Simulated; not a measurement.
**Nudged elastic band, with input and output: C$_{2}$H$_{10}$OSi$_{3}$ (part 2 of 2)**

C$_{2}$H$_{10}$OSi$_{3}$; RKS r2SCAN-D4/6-31G. One setting was made poor on purpose. It belongs to a series of runs on one base structure; here: band between the two ends.

Geometry of the input (Å):
```
C  -1.9679  -1.1091  0.6731
Si -0.1122  -0.9241  1.0963
C  1.1791  -1.6485  -0.2030
O  1.9983  -0.4396  -0.5248
Si 1.1568  0.9201  0.2958
Si 0.1655  2.4412  -1.2191
H  -2.5801  -0.5062  1.3538
H  -2.2819  -2.1557  0.7685
H  -2.1637  -0.7789  -0.3528
H  0.1488  -1.3678  2.5156
H  1.8467  -2.4262  0.1843
H  0.7020  -2.0196  -1.1201
H  2.1072  1.6487  1.2177
H  1.1794  3.0957  -2.1162
H  -0.8457  1.7296  -2.0770
H  -0.5549  3.5175  -0.4480
```

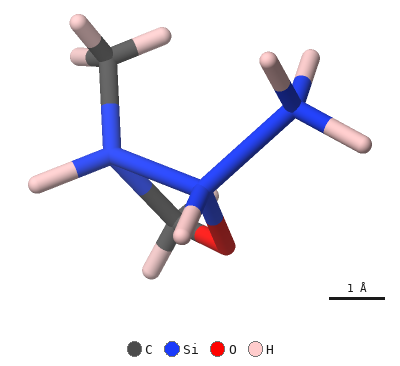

Figure 1. The starting structure (stick view, seen at a tilt).

```
Total energy: -27905.26229145 eV, -1025.4994743445 hartree
Atom 0 at    -1.834209    -1.024232     0.410566 Å, force    -0.017286     0.037208    -0.016190 eV/Å
Atom 1 at    -0.089538    -0.772884     1.155070 Å, force    -0.018534     0.042337    -0.001709 eV/Å
Atom 2 at     1.265051    -1.692904     0.082636 Å, force     0.036923    -0.008083    -0.072744 eV/Å
Atom 3 at     1.813525    -0.583685    -0.787449 Å, force    -0.087666     0.042138     0.085868 eV/Å
Atom 4 at     1.162535     1.087514     0.338234 Å, force    -0.076424     0.004273     0.047644 eV/Å
Atom 5 at    -0.083179     2.625233    -0.973747 Å, force     0.023984    -0.002209    -0.002296 eV/Å
Atom 6 at    -2.549915    -0.313314     0.839735 Å, force     0.001880    -0.010102     0.001551 eV/Å
Atom 7 at    -2.202653    -2.039824     0.598937 Å, force     0.011912    -0.018509     0.004468 eV/Å
Atom 8 at    -1.796151    -0.860235    -0.673032 Å, force    -0.006372    -0.005916     0.018622 eV/Å
Atom 9 at    -0.079089    -1.087329     2.631450 Å, force     0.009049    -0.011929    -0.007478 eV/Å
Atom 10 at     2.079412    -2.142104     0.663669 Å, force    -0.006347     0.010237    -0.002706 eV/Å
Atom 11 at     0.868733    -2.444585    -0.608227 Å, force     0.002421    -0.005867     0.000248 eV/Å
Atom 12 at     2.527208     0.261859     0.046458 Å, force     0.155814    -0.066025    -0.016812 eV/Å
Atom 13 at     0.790515     3.385636    -1.931522 Å, force    -0.017779    -0.004042    -0.007673 eV/Å
Atom 14 at    -1.200994     1.968065    -1.740034 Å, force    -0.006444    -0.004722    -0.016678 eV/Å
Atom 15 at    -0.694051     3.610189    -0.008643 Å, force    -0.005132     0.001211    -0.014116 eV/Å
Dipole moment:    -0.370646    -0.214102     0.237709 e Å
this run last wrote the band of iteration 10 to [file]
```

**The last band as extended XYZ (Å, eV, eV/Å)**
```
16
Properties=species:S:1:pos:R:3:forces:R:3 image=0 energy=-27907.55112
C    -1.9679   -1.1091    0.6731   -0.0034  -0.0016  -0.0003
Si   -0.1122   -0.9241    1.0963    0.0033  -0.0030   0.0030
C     1.1791   -1.6485   -0.2030   -0.0050   0.0045  -0.0040
O     1.9983   -0.4396   -0.5248    0.0009  -0.0087  -0.0037
Si    1.1568    0.9201    0.2958   -0.0119   0.0043   0.0112
Si    0.1655    2.4412   -1.2191    0.0005   0.0031  -0.0079
H    -2.5801   -0.5062    1.3538    0.0046  -0.0007  -0.0019
H    -2.2819   -2.1557    0.7685    0.0005   0.0025  -0.0001
H    -2.1637   -0.7789   -0.3528   -0.0008  -0.0010  -0.0004
H     0.1488   -1.3678    2.5156    0.0003   0.0004   0.0006
H     1.8467   -2.4262    0.1843    0.0008   0.0021   0.0008
H     0.7020   -2.0196   -1.1201    0.0028   0.0008   0.0012
H     2.1072    1.6487    1.2177    0.0025   0.0011  -0.0019
H     1.1794    3.0957   -2.1162   -0.0046   0.0004   0.0014
H    -0.8457    1.7296   -2.0770    0.0045   0.0038   0.0036
H    -0.5549    3.5175   -0.4480    0.0051  -0.0082  -0.0016
16
Properties=species:S:1:pos:R:3:forces:R:3 image=1 energy=-27907.54713
C    -1.9357   -1.0804    0.6028   -0.0023  -0.0021   0.0023
Si   -0.0987   -0.9222    1.1109    0.0007  -0.0026   0.0010
C     1.1984   -1.7043   -0.1478    0.0030   0.0119  -0.0052
O     1.8886   -0.4862   -0.6757    0.0005  -0.0035   0.0031
Si    1.1634    0.8869    0.2294   -0.0008   0.0041   0.0052
Si    0.1191    2.4760   -1.1726    0.0015  -0.0002  -0.0018
H    -2.5612   -0.4018    1.1942   -0.0006  -0.0031   0.0050
H    -2.2965   -2.1038    0.7606    0.0003  -0.0028   0.0014
H    -2.0575   -0.8273   -0.4562   -0.0038  -0.0001   0.0021
H     0.0922   -1.3247    2.5535    0.0015  -0.0014   0.0001
H     1.9438   -2.3569    0.3224   -0.0016  -0.0035  -0.0006
H     0.7386   -2.2428   -0.9859   -0.0012   0.0019  -0.0056
H     2.1924    1.5656    1.1065   -0.0052   0.0002   0.0019
H     1.0802    3.1614   -2.1029    0.0050  -0.0024  -0.0019
H    -0.9573    1.8153   -1.9893    0.0017   0.0004  -0.0028
H    -0.5326    3.5226   -0.3058    0.0012   0.0032  -0.0041
16
Properties=species:S:1:pos:R:3:forces:R:3 image=2 energy=-27907.53361
C    -1.8995   -1.0576    0.5389   -0.0061  -0.0016   0.0029
Si   -0.0885   -0.9124    1.1360    0.0061  -0.0057   0.0027
C     1.2060   -1.7509   -0.0867   -0.0011   0.0121  -0.0080
O     1.7360   -0.5540   -0.8145    0.0073   0.0017   0.0047
Si    1.1634    0.8494    0.1546   -0.0046   0.0055   0.0054
Si    0.0791    2.5071   -1.1300    0.0027   0.0014  -0.0026
H    -2.5413   -0.3290    1.0473   -0.0012  -0.0055   0.0091
H    -2.2975   -2.0609    0.7315    0.0002  -0.0027   0.0052
H    -1.9458   -0.8653   -0.5390   -0.0101  -0.0009   0.0043
H     0.0359   -1.2654    2.5989    0.0043  -0.0051  -0.0026
H     2.0319   -2.2558    0.4306   -0.0038  -0.0076  -0.0019
H     0.7737   -2.4414   -0.8199    0.0008   0.0084  -0.0118
H     2.2884    1.4673    0.9572   -0.0093   0.0048   0.0118
H     0.9928    3.2290   -2.0802    0.0075  -0.0085  -0.0046
H    -1.0556    1.9007   -1.9078    0.0040  -0.0010  -0.0047
H    -0.5019    3.5164   -0.1728    0.0033   0.0046  -0.0097
16
Properties=species:S:1:pos:R:3:forces:R:3 image=3 energy=-27907.50251
C    -1.8534   -1.0322    0.4795   -0.0060   0.0039   0.0043
Si   -0.0768   -0.8862    1.1732    0.0057  -0.0147  -0.0011
C     1.1981   -1.7850   -0.0230   -0.0081   0.0006  -0.0114
O     1.5576   -0.6385   -0.9205    0.0111   0.0079  -0.0003
Si    1.1674    0.8106    0.0789   -0.0140  -0.0074  -0.0036
Si    0.0421    2.5304   -1.0837    0.0134   0.0008  -0.0086
H    -2.5209   -0.2782    0.9112    0.0006  -0.0032   0.0138
H    -2.2740   -2.0243    0.6820   -0.0034   0.0005   0.0112
H    -1.8190   -0.8841   -0.6065   -0.0139  -0.0020   0.0126
H    -0.0209   -1.1809    2.6533    0.0105  -0.0155  -0.0023
H     2.0963   -2.1486    0.4937   -0.0025  -0.0149  -0.0119
H     0.7897   -2.5917   -0.6410   -0.0008   0.0110  -0.0168
H     2.4108    1.3335    0.7643   -0.0244   0.0554   0.0427
H     0.9063    3.3102   -2.0341    0.0103  -0.0146  -0.0096
H    -1.1272    1.9583   -1.8346    0.0054  -0.0042  -0.0095
H    -0.4989    3.4844   -0.0486    0.0161  -0.0036  -0.0097
16
Properties=species:S:1:pos:R:3:forces:R:3 image=4 energy=-27907.33973
C    -1.8300   -1.0098    0.4385   -0.0058   0.0532   0.0137
Si   -0.0777   -0.8364    1.1897    0.0105  -0.0654   0.0261
C     1.1907   -1.7734    0.0252   -0.0523  -0.0930  -0.0684
O     1.4476   -0.6835   -0.9682   -0.2163  -0.0837  -0.0994
Si    1.2013    0.7963    0.0416    0.0429  -0.1048  -0.1649
Si    0.0145    2.5723   -1.0138    0.0827  -0.0534  -0.0261
H    -2.5395   -0.2850    0.8526    0.0172   0.0082   0.0140
H    -2.2177   -2.0183    0.6262   -0.0141  -0.0054   0.0140
H    -1.7691   -0.8603   -0.6462    0.0167   0.0018   0.0229
H    -0.0785   -1.0872    2.6782    0.0172  -0.0285   0.0208
H     2.1118   -2.0621    0.5548    0.0295   0.0505  -0.1250
H     0.8103   -2.6330   -0.5302   -0.0544  -0.1361   0.0340
H     2.6152    1.0096    0.5139   -0.0646   0.5609   0.3408
H     0.8216    3.3858   -1.9832    0.0260   0.0083  -0.0329
H    -1.1456    1.9495   -1.7437    0.0486  -0.0153  -0.0059
H    -0.5777    3.5129    0.0088    0.1163  -0.0972   0.0363
16
Properties=species:S:1:pos:R:3:forces:R:3 image=5 energy=-27906.32290
C    -1.8353   -1.0037    0.4306    0.0039   0.0726   0.0112
Si   -0.0803   -0.8120    1.1762   -0.0038  -0.2261   0.0841
C     1.2245   -1.7244    0.0449   -0.1437  -0.1843  -0.1884
O     1.5922   -0.6336   -0.8907   -0.9760  -0.1912  -0.4363
Si    1.1945    0.8924    0.1527    0.1178  -0.8211  -0.7464
Si   -0.0328    2.6145   -0.9787    0.1955  -0.0052   0.0007
H    -2.5499   -0.2930    0.8586   -0.0090   0.0228   0.0150
H    -2.2040   -2.0201    0.6220    0.0228   0.0240   0.0097
H    -1.7973   -0.8517   -0.6547    0.0365   0.0075   0.0291
H    -0.0776   -1.0804    2.6579   -0.0330  -0.0153   0.0923
H     2.0816   -2.1115    0.6252    0.0512   0.1816  -0.1786
H     0.8310   -2.5293   -0.5775   -0.1152  -0.3464   0.1319
H     2.6523    0.5941    0.2644    0.5917   1.5813   1.1109
H     0.8018    3.3849   -1.9575    0.0155   0.0441  -0.0470
H    -1.1736    1.9611   -1.7233    0.1364  -0.0509   0.0765
H    -0.6501    3.5901   -0.0058    0.1094  -0.0932   0.0352
16
Properties=species:S:1:pos:R:3:forces:R:3 image=6 energy=-27905.26228
C    -1.8342   -1.0242    0.4106   -0.0173   0.0372  -0.0162
Si   -0.0895   -0.7729    1.1551   -0.0185   0.0423  -0.0017
C     1.2651   -1.6929    0.0826    0.0369  -0.0081  -0.0727
O     1.8135   -0.5837   -0.7874   -0.0877   0.0421   0.0859
Si    1.1625    1.0875    0.3382   -0.0764   0.0043   0.0476
Si   -0.0832    2.6252   -0.9737    0.0240  -0.0022  -0.0023
H    -2.5499   -0.3133    0.8397    0.0019  -0.0101   0.0016
H    -2.2027   -2.0398    0.5989    0.0119  -0.0185   0.0045
H    -1.7962   -0.8602   -0.6730   -0.0064  -0.0059   0.0186
H    -0.0791   -1.0873    2.6315    0.0090  -0.0119  -0.0075
H     2.0794   -2.1421    0.6637   -0.0063   0.0102  -0.0027
H     0.8687   -2.4446   -0.6082    0.0024  -0.0059   0.0002
H     2.5272    0.2619    0.0465    0.1558  -0.0660  -0.0168
H     0.7905    3.3856   -1.9315   -0.0178  -0.0040  -0.0077
H    -1.2010    1.9681   -1.7400   -0.0064  -0.0047  -0.0167
H    -0.6941    3.6102   -0.0086   -0.0051   0.0012  -0.0141
16
Properties=species:S:1:pos:R:3:forces:R:3 image=7 energy=-27906.20503
C    -1.8537   -1.0460    0.3982   -0.0484   0.0069  -0.0272
Si   -0.1342   -0.7048    1.1552   -0.0627   0.1400  -0.0198
C     1.2671   -1.6182    0.1179    0.0132   0.0373   0.0525
O     1.8806   -0.4253   -0.6346    0.0945   0.2349   0.2616
Si    1.1608    1.2431    0.5386    0.0217   0.2402   0.3005
Si   -0.1389    2.5876   -0.9599   -0.0467  -0.0723   0.0021
H    -2.5819   -0.3425    0.8192   -0.0340  -0.0372  -0.0080
H    -2.2056   -2.0662    0.5856   -0.0134  -0.0446   0.0029
H    -1.8083   -0.8722   -0.6832   -0.0346  -0.0149  -0.0062
H    -0.0953   -1.1263    2.6069    0.0050  -0.0489  -0.0341
H     2.0576   -2.1012    0.7025   -0.0309   0.0360   0.0365
H     0.9142   -2.3158   -0.6481    0.0454   0.1781  -0.0684
H     2.7579   -0.1819   -0.2502    0.2558  -0.6164  -0.4060
H     0.7583    3.3540   -1.9031   -0.0376  -0.0568   0.0115
H    -1.2542    1.9772   -1.7699   -0.0713   0.0114  -0.0553
H    -0.7473    3.6159   -0.0309   -0.0559   0.0063  -0.0425
16
Properties=species:S:1:pos:R:3:forces:R:3 image=8 energy=-27906.55392
C    -1.8676   -1.0053    0.3727   -0.0026   0.0107  -0.0037
Si   -0.1671   -0.6378    1.1782   -0.0022   0.0351  -0.0055
C     1.2596   -1.5160    0.1455    0.0014   0.0155   0.0024
O     1.8827   -0.2743   -0.4591   -0.0167   0.0131   0.0349
Si    1.2453    1.3163    0.7536    0.0151   0.0173   0.0526
Si   -0.1137    2.4885   -0.8905    0.0017  -0.0061   0.0039
H    -2.6395   -0.3465    0.7867   -0.0067  -0.0037   0.0041
H    -2.1713   -2.0444    0.5505    0.0017  -0.0028  -0.0101
H    -1.8167   -0.8261   -0.7070   -0.0023   0.0144   0.0002
H    -0.1506   -1.2074    2.5796   -0.0058  -0.0204  -0.0092
H     2.0058   -2.0175    0.7725   -0.0035   0.0110   0.0036
H     0.9489   -2.1658   -0.6783   -0.0002   0.0251  -0.0090
H     2.8316   -0.3547   -0.6770    0.0081  -0.0251  -0.0688
H     0.7466    3.2659   -1.8605    0.0085  -0.0253  -0.0028
H    -1.1488    1.7695   -1.7294    0.0165  -0.0493   0.0127
H    -0.8678    3.5329   -0.0934   -0.0130  -0.0097  -0.0053
16
Properties=species:S:1:pos:R:3:forces:R:3 image=9 energy=-27906.58302
C    -1.8794   -0.9241    0.4102   -0.0029   0.0050   0.0009
Si   -0.1609   -0.6182    1.2051   -0.0023  -0.0013   0.0029
C     1.2410   -1.4531    0.1036   -0.0009   0.0038   0.0002
O     1.9169   -0.1909   -0.3677   -0.0026   0.0021  -0.0016
Si    1.2617    1.3560    0.8765    0.0034   0.0019   0.0043
Si   -0.0841    2.3761   -0.8807    0.0002  -0.0012   0.0032
H    -2.6506   -0.3395    0.9249   -0.0016  -0.0017   0.0052
H    -2.1552   -1.9842    0.4728    0.0009  -0.0019  -0.0038
H    -1.8698   -0.6183   -0.6415   -0.0003   0.0062   0.0017
H    -0.1347   -1.2858    2.5629   -0.0007  -0.0031   0.0011
H     1.9591   -2.0464    0.6809    0.0003  -0.0017  -0.0006
H     0.9030   -2.0035   -0.7799   -0.0020   0.0005  -0.0058
H     2.8297   -0.2872   -0.6998    0.0086   0.0027  -0.0007
H     0.7589    3.2360   -1.7946    0.0023  -0.0027  -0.0015
H    -0.8682    1.4538   -1.7904    0.0012  -0.0089  -0.0008
H    -1.0902    3.3067   -0.2384   -0.0035   0.0003  -0.0047
16
Properties=species:S:1:pos:R:3:forces:R:3 image=10 energy=-27906.58728
C    -1.9093   -0.8790    0.4737    0.0025  -0.0038   0.0035
Si   -0.1610   -0.6068    1.2142    0.0015   0.0013  -0.0036
C     1.2144   -1.3904    0.0399    0.0039   0.0041   0.0028
O     1.9980   -0.1355   -0.2263    0.0171  -0.0151  -0.0049
Si    1.2424    1.3976    0.9527   -0.0031   0.0013   0.0044
Si   -0.0559    2.2838   -0.9176   -0.0114   0.0048  -0.0129
H    -2.6674   -0.4042    1.1075    0.0023  -0.0016  -0.0018
H    -2.1430   -1.9494    0.4083   -0.0010   0.0046  -0.0013
H    -1.9762   -0.4377   -0.5264   -0.0003  -0.0007   0.0016
H    -0.0938   -1.3366    2.5392   -0.0001  -0.0014  -0.0019
H     1.8689   -2.1208    0.5292   -0.0061   0.0064  -0.0073
H     0.8517   -1.7738   -0.9198    0.0022   0.0017   0.0065
H     2.9039   -0.2339   -0.5739   -0.0213   0.0042   0.0059
H     0.7602    3.2256   -1.7745   -0.0063  -0.0059   0.0050
H    -0.6219    1.2508   -1.8738    0.0054   0.0086   0.0080
H    -1.2339    3.0876   -0.4081    0.0146  -0.0086  -0.0038
```

**Key numbers**

```json
{"quantity": "outcome", "value": "converged"}
{"quantity": "highest image above the start", "value": "2.289 eV"}
{"quantity": "highest image above the end", "value": "1.325 eV"}
{"quantity": "wall time", "value": "16 min (CPU time 32 min)"}
{"quantity": "peak memory", "value": "0.19 GiB"}
```

**Remarks**

A deliberately poor setting: loose force. Whether the highest image is a saddle point, and of what order, was not checked.

Hardware: 2 threads of Arm Neoverse N1. The host was shared with other jobs. The program was a development build.
